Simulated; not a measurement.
Geometry relaxation of C5H8

System: C5H8.
Method: HF/STO-3G, RHF.

The geometry comes from this level: PBE0-D4/def2-TZVP.

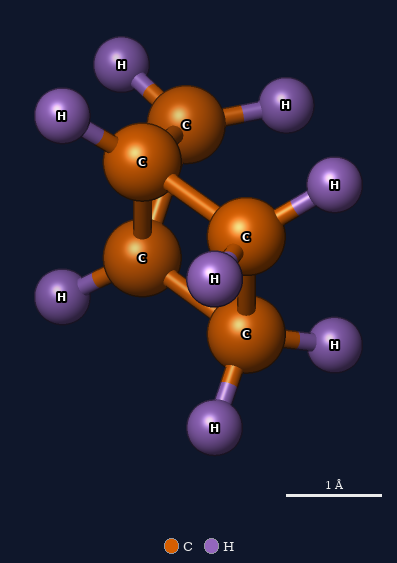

**Figure 1.** The starting structure (ball-and-stick view, seen at an oblique angle).

### Input
```yaml
crystal:
  periodic: [false, false, false]
  atoms:
    - {symbol: C, position_ang: [-0.795730, 0.701410, -0.647570]}
    - {symbol: C, position_ang: [-0.913310, -0.799570, -0.266570]}
    - {symbol: C, position_ang: [0.189090, -0.607760, 0.765970]}
    - {symbol: C, position_ang: [1.419840, -0.085020, 0.103220]}
    - {symbol: C, position_ang: [0.304310, 0.863190, 0.392610]}
    - {symbol: H, position_ang: [-0.513080, 0.933420, -1.678310]}
    - {symbol: H, position_ang: [-1.702620, 1.254840, -0.402210]}
    - {symbol: H, position_ang: [-1.881680, -1.030970, 0.178010]}
    - {symbol: H, position_ang: [-0.706150, -1.531140, -1.052730]}
    - {symbol: H, position_ang: [0.223940, -1.064500, 1.747000]}
    - {symbol: H, position_ang: [2.288750, 0.009560, 0.743960]}
    - {symbol: H, position_ang: [1.644610, -0.363270, -0.923660]}
    - {symbol: H, position_ang: [0.442030, 1.719820, 1.040270]}
basis:
  gaussian: {orbitals: STO-3G}
hamiltonian: {xc: hf}
relax: {f_tol: 0.002}
output: {orbitals: {seedname: orbitals}}
```

Run on 1 thread of Arm Neoverse V1, 24 GiB of memory available, shared host.

Launch command:
```bash
dft run job.yaml --threads 1 --pin off --max-ram 3480MiB --events-out events.jsonl --progress --plain --runs-dir runs
```

### The program's output
```
The last accepted step is kept in runs//last_step.txt (removed where the run ends without a failure and the disk answers)
Functional definition: HF
  name "HF"
  exchange = exact_x
  correlation = 0
519 factors; integrals over basis functions are off by at most 1.5e-5 eV
mean field evaluation 1: about -5213.3953 eV, gradient 1.5e1 eV
mean field evaluation 2: about -5213.6088 eV, gradient 1.4e1 eV
mean field evaluation 4: about -5214.5050 eV, gradient 4.4e-1 eV
mean field evaluation 8: about -5214.5050 eV, gradient 1.1e-5 eV
mean field -5214.50499747 eV, -191.6295241386 hartree, gradient 1.7e-5 eV, S^2 0.000000; 0 other end points of the search recorded, 0 dependent functions left out
the calculation of the forces begins
reference -5214.50499747 eV, -191.6295241386 hartree; 19, 19 occupied and 14, 14 virtual orbitals, 519 factors
relax step   1: F+E_penalty+E_count = -5214.50499747 eV  Δ(F+E_penalty+E_count) = +0.000e0 eV  max|allowed force component| = 9.515e-1 eV/Å  Δτ_max = 0.0000 Å  (25 SCF iters, accepted)
these checks for a lower state are left out or cut short: starts, cluster_reference, orbital_swaps, neighbouring_geometries, increment
519 factors; integrals over basis functions are off by at most 1.5e-5 eV
mean field evaluation 16: about -5214.5351 eV, gradient 2.7e-5 eV
mean field -5214.53513544 eV, -191.6306316887 hartree, gradient 2.7e-5 eV, S^2 0.000000; 0 other end points of the search recorded, 0 dependent functions left out
the calculation of the forces begins
reference -5214.53513544 eV, -191.6306316887 hartree; 19, 19 occupied and 14, 14 virtual orbitals, 519 factors
relax step   2: F+E_penalty+E_count = -5214.53513544 eV  Δ(F+E_penalty+E_count) = -3.014e-2 eV  max|allowed force component| = 1.765e-1 eV/Å  Δτ_max = 0.0303 Å  (21 SCF iters, accepted)
these checks for a lower state are left out or cut short: starts, cluster_reference, orbital_swaps, neighbouring_geometries, increment
519 factors; integrals over basis functions are off by at most 1.5e-5 eV
mean field -5214.53677032 eV, -191.6306917694 hartree, gradient 2.6e-5 eV, S^2 0.000000; 0 other end points of the search recorded, 0 dependent functions left out
the calculation of the forces begins
reference -5214.53677032 eV, -191.6306917694 hartree; 19, 19 occupied and 14, 14 virtual orbitals, 519 factors
relax step   3: F+E_penalty+E_count = -5214.53677032 eV  Δ(F+E_penalty+E_count) = -1.635e-3 eV  max|allowed force component| = 4.698e-2 eV/Å  Δτ_max = 0.0060 Å  (22 SCF iters, accepted)
these checks for a lower state are left out or cut short: starts, cluster_reference, orbital_swaps, neighbouring_geometries, increment
519 factors; integrals over basis functions are off by at most 1.5e-5 eV
mean field -5214.53692029 eV, -191.6306972804 hartree, gradient 2.6e-5 eV, S^2 0.000000; 0 other end points of the search recorded, 0 dependent functions left out
the calculation of the forces begins
reference -5214.53692029 eV, -191.6306972804 hartree; 19, 19 occupied and 14, 14 virtual orbitals, 519 factors
relax step   4: F+E_penalty+E_count = -5214.53692029 eV  Δ(F+E_penalty+E_count) = -1.500e-4 eV  max|allowed force component| = 8.459e-3 eV/Å  Δτ_max = 0.0038 Å  (22 SCF iters, accepted)
these checks for a lower state are left out or cut short: starts, cluster_reference, orbital_swaps, neighbouring_geometries, increment
519 factors; integrals over basis functions are off by at most 1.5e-5 eV
mean field evaluation 32: about -5214.3451 eV, gradient 9.2e-5 eV
mean field -5214.53693059 eV, -191.6306976592 hartree, gradient 2.6e-5 eV, S^2 0.000000; 0 other end points of the search recorded, 0 dependent functions left out
the calculation of the forces begins
reference -5214.53693059 eV, -191.6306976592 hartree; 19, 19 occupied and 14, 14 virtual orbitals, 519 factors
relax step   5: F+E_penalty+E_count = -5214.53693059 eV  Δ(F+E_penalty+E_count) = -1.031e-5 eV  max|allowed force component| = 2.751e-3 eV/Å  Δτ_max = 0.0009 Å  (22 SCF iters, accepted)
these checks for a lower state are left out or cut short: starts, cluster_reference, orbital_swaps, neighbouring_geometries, increment
519 factors; integrals over basis functions are off by at most 1.5e-5 eV
mean field -5214.53693170 eV, -191.6306977000 hartree, gradient 2.6e-5 eV, S^2 0.000000; 0 other end points of the search recorded, 0 dependent functions left out
the calculation of the forces begins
reference -5214.53693170 eV, -191.6306977000 hartree; 19, 19 occupied and 14, 14 virtual orbitals, 519 factors
relax step   6: F+E_penalty+E_count = -5214.53693170 eV  Δ(F+E_penalty+E_count) = -1.109e-6 eV  max|allowed force component| = 8.159e-4 eV/Å  Δτ_max = 0.0003 Å  (22 SCF iters, accepted)
```

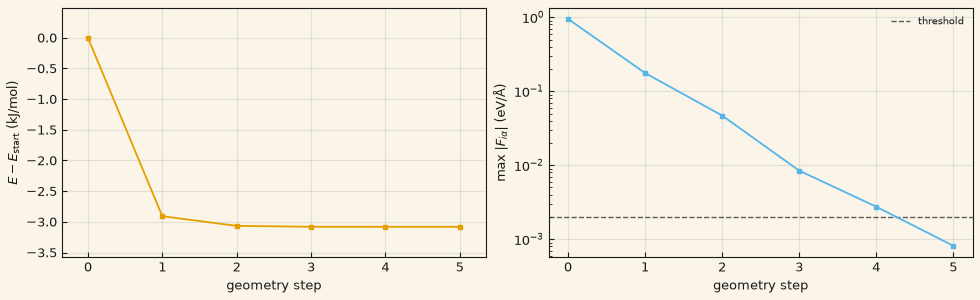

**Figure 2.** Progress of the relaxation, step by step (the first geometry is step 0 here and step 1 in the log).

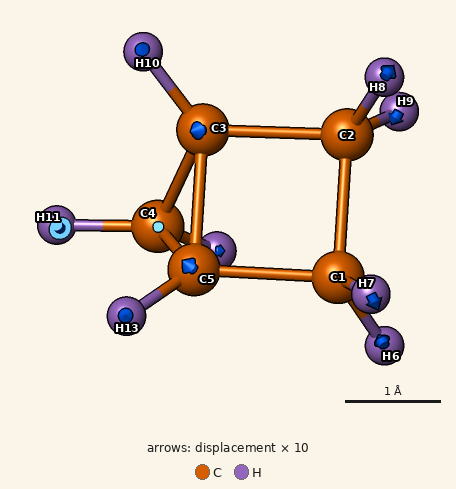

**Figure 3.** The starting structure with the displacements as blue arrows, magnified 10 times (ball-and-stick view, seen at a tilt). The two geometries are laid on each other by the best rigid fit. After 5 geometry steps the energy has fallen by 3.08 kJ/mol. Largest force component: 0.95 eV/Å at the start, 0.00082 eV/Å at the end. The atom that moves furthest after the best rigid fit is H11 (0.034 Å). Largest moves by element: H 0.034 Å, C 0.020 Å. Among the contacts that change: C1–C5 1.523 → 1.540 Å, C3–C5 1.522 → 1.509 Å, C3–C4 1.492 → 1.503 Å, C1–C2 1.553 → 1.562 Å. (Atoms are counted from 1 in the order of the input.)

```
519 factors; integrals over basis functions are off by at most 1.5e-5 eV
mean field -5214.53693170 eV, -191.6306977000 hartree, gradient 2.6e-5 eV, S^2 0.000000; 1 other end points of the search recorded, 0 dependent functions left out
the calculation of the forces begins
reference -5214.53693170 eV, -191.6306977000 hartree; 19, 19 occupied and 14, 14 virtual orbitals, 519 factors
Total energy: -5214.53693170 eV, -191.6306977000 hartree
Atom 0 at    -0.801689     0.706213    -0.648871 Å, force     0.000457     0.000126    -0.000458 eV/Å
Atom 1 at    -0.919947    -0.803487    -0.265666 Å, force     0.000399    -0.000374    -0.000304 eV/Å
Atom 2 at     0.189013    -0.596812     0.783246 Å, force    -0.000810     0.000087     0.000545 eV/Å
Atom 3 at     1.424879    -0.087114     0.096520 Å, force     0.000298     0.000073     0.000365 eV/Å
Atom 4 at     0.303278     0.861891     0.412984 Å, force    -0.000816     0.000283     0.000498 eV/Å
Atom 5 at    -0.503938     0.919366    -1.673659 Å, force     0.000003    -0.000072     0.000083 eV/Å
Atom 6 at    -1.702980     1.267481    -0.417267 Å, force     0.000012    -0.000047     0.000352 eV/Å
Atom 7 at    -1.884439    -1.049046     0.170733 Å, force     0.000032     0.000211     0.000287 eV/Å
Atom 8 at    -0.694867    -1.518064    -1.054969 Å, force     0.000026     0.000106     0.000040 eV/Å
Atom 9 at     0.215154    -1.063390     1.758330 Å, force     0.000003    -0.000018    -0.000335 eV/Å
Atom 10 at     2.306206     0.001147     0.716225 Å, force     0.000137    -0.000107    -0.000407 eV/Å
Atom 11 at     1.635710    -0.363692    -0.928037 Å, force     0.000272    -0.000119    -0.000364 eV/Å
Atom 12 at     0.433619     1.725518     1.050422 Å, force    -0.000011    -0.000148    -0.000302 eV/Å
Dipole moment:    -0.022522     0.009406     0.030106 e Å
```

### Trajectory as extended XYZ (Å, eV, eV/Å), 6 frames, from step=1 to step=6
```
13
Properties=species:S:1:pos:R:3:forces:R:3 step=1 energy=-5214.50500
C    -0.7957    0.7014   -0.6476   -0.5026   0.4425  -0.7553
C    -0.9133   -0.7996   -0.2666   -0.5898  -0.6691  -0.4737
C     0.1891   -0.6078    0.7660    0.2409   0.5142   0.7948
C     1.4198   -0.0850    0.1032    0.6296  -0.2124  -0.6433
C     0.3043    0.8632    0.3926    0.1925  -0.1050   0.9515
H    -0.5131    0.9334   -1.6783   -0.0667  -0.1234   0.2014
H    -1.7026    1.2548   -0.4022    0.1560  -0.0522  -0.0448
H    -1.8817   -1.0310    0.1780    0.1603   0.0013  -0.0584
H    -0.7062   -1.5311   -1.0527   -0.0405   0.2126   0.1164
H     0.2239   -1.0645    1.7470   -0.0956  -0.0074  -0.0924
H     2.2887    0.0096    0.7440   -0.0555  -0.0337  -0.1497
H     1.6446   -0.3633   -0.9237    0.0682   0.0561   0.2419
H     0.4420    1.7198    1.0403   -0.0968  -0.0235  -0.0883
13
Properties=species:S:1:pos:R:3:forces:R:3 step=2 energy=-5214.53514
C    -0.7977    0.7050   -0.6497   -0.1641   0.0796  -0.0666
C    -0.9158   -0.8035   -0.2668   -0.1765  -0.0767  -0.0268
C     0.1878   -0.5976    0.7834    0.0881   0.0945  -0.0132
C     1.4211   -0.0871    0.0953    0.1520   0.0007   0.0495
C     0.3022    0.8628    0.4127    0.0726  -0.1012   0.0365
H    -0.5070    0.9215   -1.6764    0.0436  -0.0111   0.0345
H    -1.7002    1.2637   -0.4162   -0.0082  -0.0059  -0.0037
H    -1.8811   -1.0456    0.1700   -0.0074   0.0045  -0.0064
H    -0.6983   -1.5208   -1.0565    0.0460   0.0197   0.0267
H     0.2176   -1.0580    1.7609   -0.0241  -0.0417  -0.0061
H     2.3009    0.0018    0.7173    0.0149  -0.0066  -0.0214
H     1.6351   -0.3639   -0.9291   -0.0190   0.0073   0.0231
H     0.4353    1.7217    1.0553   -0.0179   0.0368  -0.0260
13
Properties=species:S:1:pos:R:3:forces:R:3 step=3 energy=-5214.53677
C    -0.8028    0.7062   -0.6492    0.0232  -0.0043   0.0079
C    -0.9210   -0.8035   -0.2660    0.0239   0.0040   0.0057
C     0.1892   -0.5971    0.7822    0.0076   0.0067  -0.0035
C     1.4264   -0.0871    0.0970   -0.0470   0.0021  -0.0060
C     0.3035    0.8616    0.4120    0.0065  -0.0086   0.0003
H    -0.5060    0.9211   -1.6737    0.0039  -0.0078  -0.0140
H    -1.7047    1.2660   -0.4172    0.0044   0.0103   0.0098
H    -1.8860   -1.0475    0.1701    0.0032  -0.0050   0.0136
H    -0.6972   -1.5193   -1.0542    0.0045  -0.0005  -0.0159
H     0.2167   -1.0627    1.7575   -0.0114  -0.0077   0.0093
H     2.3065    0.0016    0.7181   -0.0012   0.0023   0.0085
H     1.6404   -0.3637   -0.9265   -0.0077  -0.0044  -0.0198
H     0.4350    1.7242    1.0501   -0.0098   0.0128   0.0041
13
Properties=species:S:1:pos:R:3:forces:R:3 step=4 energy=-5214.53692
C    -0.8019    0.7063   -0.6491    0.0021  -0.0018   0.0074
C    -0.9202   -0.8036   -0.2659    0.0026   0.0048   0.0057
C     0.1888   -0.5968    0.7830    0.0077  -0.0001  -0.0046
C     1.4249   -0.0872    0.0964   -0.0057   0.0026   0.0085
C     0.3031    0.8618    0.4128    0.0074  -0.0033  -0.0038
H    -0.5043    0.9199   -1.6738    0.0006  -0.0019  -0.0026
H    -1.7031    1.2675   -0.4172   -0.0010  -0.0004  -0.0005
H    -1.8846   -1.0490    0.1708   -0.0010   0.0003  -0.0007
H    -0.6953   -1.5185   -1.0548    0.0007   0.0004  -0.0032
H     0.2157   -1.0629    1.7583   -0.0046  -0.0030  -0.0005
H     2.3059    0.0013    0.7166    0.0005   0.0001   0.0006
H     1.6369   -0.3637   -0.9279   -0.0051  -0.0007  -0.0042
H     0.4340    1.7250    1.0507   -0.0041   0.0030  -0.0021
13
Properties=species:S:1:pos:R:3:forces:R:3 step=5 energy=-5214.53693
C    -0.8017    0.7062   -0.6489   -0.0007  -0.0008   0.0013
C    -0.9200   -0.8035   -0.2657   -0.0005   0.0014   0.0007
C     0.1890   -0.5968    0.7832    0.0016  -0.0008  -0.0004
C     1.4248   -0.0871    0.0965    0.0017   0.0006   0.0028
C     0.3032    0.8619    0.4130    0.0017   0.0003  -0.0007
H    -0.5040    0.9193   -1.6737   -0.0001   0.0006   0.0004
H    -1.7030    1.2674   -0.4172    0.0002   0.0000  -0.0008
H    -1.8845   -1.0490    0.1708    0.0002  -0.0004  -0.0007
H    -0.6949   -1.5180   -1.0551   -0.0002  -0.0003   0.0007
H     0.2153   -1.0633    1.7583   -0.0013  -0.0006  -0.0010
H     2.3060    0.0012    0.7164    0.0004  -0.0003  -0.0009
H     1.6361   -0.3637   -0.9280   -0.0018   0.0002   0.0000
H     0.4338    1.7254    1.0505   -0.0013   0.0002  -0.0012
13
Properties=species:S:1:pos:R:3:forces:R:3 step=6 energy=-5214.53693
C    -0.8017    0.7062   -0.6489    0.0005   0.0001  -0.0005
C    -0.9199   -0.8035   -0.2657    0.0004  -0.0004  -0.0003
C     0.1890   -0.5968    0.7832   -0.0008   0.0001   0.0005
C     1.4249   -0.0871    0.0965    0.0003   0.0001   0.0004
C     0.3033    0.8619    0.4130   -0.0008   0.0003   0.0005
H    -0.5039    0.9194   -1.6737    0.0000  -0.0001   0.0001
H    -1.7030    1.2675   -0.4173    0.0000   0.0000   0.0004
H    -1.8844   -1.0490    0.1707    0.0000   0.0002   0.0003
H    -0.6949   -1.5181   -1.0550    0.0000   0.0001   0.0000
H     0.2152   -1.0634    1.7583    0.0000   0.0000  -0.0003
H     2.3062    0.0011    0.7162    0.0001  -0.0001  -0.0004
H     1.6357   -0.3637   -0.9280    0.0003  -0.0001  -0.0004
H     0.4336    1.7255    1.0504    0.0000  -0.0001  -0.0003
```

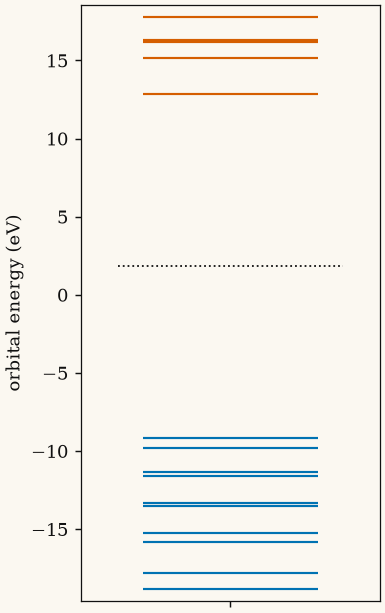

**Figure 4.** Orbital energies near the frontier; the dotted line parts filled from empty levels, and levels within 0.02 eV of each other stand side by side. Highest filled −9.19 eV, lowest empty 12.83 eV, 22.02 eV apart.

### Results in brief

```tsv
quantity	value
outcome	converged
total energy	−191.630698 hartree
basis functions	33
largest force	0.001 eV/Å
SCF solution under orbital rotations	stable
HOMO	−9.19 eV
LUMO	12.83 eV
dipole moment	0.19 D
wall time	6 s
peak memory	0.082 GiB
```
